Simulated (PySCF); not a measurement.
# Run report: C₆H₆N (charge −1), NMR shielding calculation

System: C₆H₆N, charge −1.
Method: GIAO PBE0/pcSseg-1 NMR shielding, non-relativistic, IEF-PCM chloroform (PySCF 2.14.0).

The geometry comes from this level: GFN2-xTB. It belongs to a series of runs on one base structure; here: solvent chloroform; PBE0/pcSseg-1; damp 0.1. Figures and captions count atoms from 1; the log counts them from 0 in places.

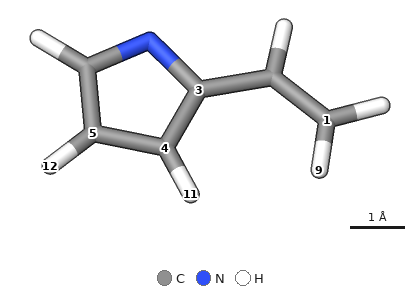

*The input geometry (stick view, seen at a tilt; atoms are numbered from 1 in the order of the input).*

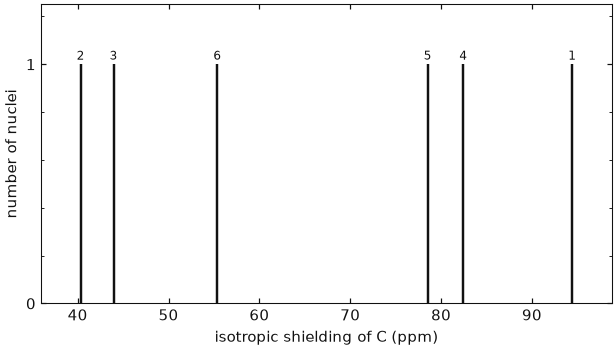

*Isotropic shieldings of the carbon nuclei in this fixed geometry, labelled by atom number; shielding grows to the right, so chemical shift grows to the left.*

The least shielded is C2 (40.3 ppm), the most shielded C1 (94.4 ppm).

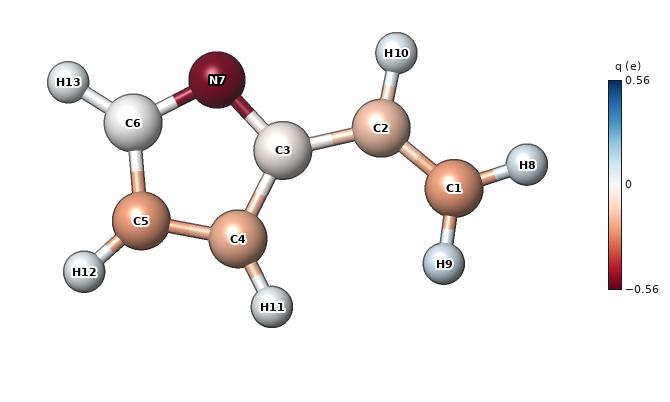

*Mulliken charges, as the colour of each atom (ball-and-stick view, seen on its broad side; atoms are numbered from 1 in the order of the input; Mulliken charges depend strongly on the basis).*

By element: C −0.23 to 0.00, N −0.53 and H +0.03 to +0.10 e.

The input and output of the run follow.

**The input**
```
{"job": {"kind": "nmr", "xc": "PBE0", "basis": "pcSseg-1", "solvent": "chloroform", "pop": true, "scf": {"damp": 0.1}}, "charge": -1, "multiplicity": 1}
C     -2.444845     0.291009     0.282332
C     -1.403458    -0.486500     0.612268
C     -0.032763    -0.289917     0.273706
C      0.565757     0.739429    -0.472637
C      1.924435     0.453301    -0.503256
C      2.073398    -0.729000     0.224054
N      0.913174    -1.184834     0.693747
H     -3.455335     0.056718     0.588055
H     -2.325449     1.188217    -0.303709
H     -1.591829    -1.378094     1.205807
H      0.067619     1.582201    -0.930104
H      2.708734     1.023145    -0.986581
H      2.996172    -1.265188     0.419999
```

The first line tells a small driver script what to run in PySCF; the rest is the geometry in Å.

Run as:
```bash
OMP_NUM_THREADS=1 python <driver script> task.json out
```

**What the program printed**
```
damping 0.10 in the first 6 cycles
final grid: 110472 points
cycle   1  E = -286.6078555772  dE =  1.128e+00  |g| = 5.207e-01  |ddm| = 3.525e+00
cycle   2  E = -286.6334884506  dE = -2.563e-02  |g| = 4.805e-01  |ddm| = 1.306e+00
cycle   3  E = -286.6375349536  dE = -4.047e-03  |g| = 4.818e-01  |ddm| = 9.732e-01
cycle   4  E = -286.6180980264  dE =  1.944e-02  |g| = 5.580e-01  |ddm| = 1.043e+00
cycle   5  E = -286.5724385294  dE =  4.566e-02  |g| = 7.476e-01  |ddm| = 1.187e+00
cycle   6  E = -286.3227396609  dE =  2.497e-01  |g| = 1.215e+00  |ddm| = 2.146e+00
cycle   7  E = -285.7018412241  dE =  6.209e-01  |g| = 2.192e+00  |ddm| = 2.889e+00
cycle   8  E = -286.6800098908  dE = -9.782e-01  |g| = 2.189e-01  |ddm| = 1.425e+00
cycle   9  E = -286.6862279573  dE = -6.218e-03  |g| = 1.355e-01  |ddm| = 2.419e-01
cycle  10  E = -286.6909333606  dE = -4.705e-03  |g| = 1.111e-02  |ddm| = 1.258e-01
cycle  11  E = -286.6909555139  dE = -2.215e-05  |g| = 6.104e-03  |ddm| = 1.532e-02
cycle  12  E = -286.6909648590  dE = -9.345e-06  |g| = 1.440e-03  |ddm| = 6.176e-03
cycle  13  E = -286.6909653271  dE = -4.680e-07  |g| = 4.556e-04  |ddm| = 1.623e-03
cycle  14  E = -286.6909653803  dE = -5.320e-08  |g| = 1.131e-04  |ddm| = 4.898e-04
cycle  15  E = -286.6909653829  dE = -2.674e-09  |g| = 4.093e-05  |ddm| = 1.285e-04
cycle  16  E = -286.6909653834  dE = -4.834e-10  |g| = 1.031e-05  |ddm| = 5.021e-05
converged SCF energy = -286.6909653834

GIAO shielding tensors (ppm)
atom      isotropic    diamagn.    paramagn.     s11        s22        s33       span
  0 C       94.437     256.066    -161.628     -0.564    118.433    165.443    166.007
  1 C       40.329     250.810    -210.482    -75.076     49.546    146.516    221.592
  2 C       43.952     253.271    -209.319     -8.357     19.229    120.985    129.343
  3 C       82.448     251.852    -169.403      0.246     76.801    170.297    170.051
  4 C       78.528     256.530    -178.002     -4.095     82.783    156.896    160.990
  5 C       55.376     251.969    -196.593    -26.250     67.173    125.205    151.455
  6 N      -37.685     333.577    -371.262   -248.337    -89.282    224.564    472.901
  7 H       27.426      29.199      -1.773     25.631     25.685     30.963      5.332
  8 H       26.733      33.438      -6.705     23.648     25.818     30.732      7.084
  9 H       24.869      30.521      -5.652     22.875     22.963     28.767      5.892
 10 H       24.845      34.278      -9.434     22.439     25.063     27.032      4.593
 11 H       25.518      32.655      -7.137     23.783     25.808     26.963      3.180
 12 H       24.946      31.494      -6.548     22.255     25.653     26.931      4.676
```

**Results in brief**

- outcome: converged
- total energy: −286.690965 hartree
- HOMO: −3.80 eV
- LUMO: 1.19 eV
- isotropic shielding, C: 40.3 to 94.4 ppm
- isotropic shielding, N: −37.7 ppm
- isotropic shielding, H: 24.8 to 27.4 ppm
- hardware: 1 CPU thread, shared host
- wall time: 19 s
- peak memory: 0.98 GiB

Settings chosen away from the usual ones: solvent chloroform; PBE0/pcSseg-1; damp 0.1.

Hardware used: one thread of Arm Neoverse V1. The machine was shared with other jobs.
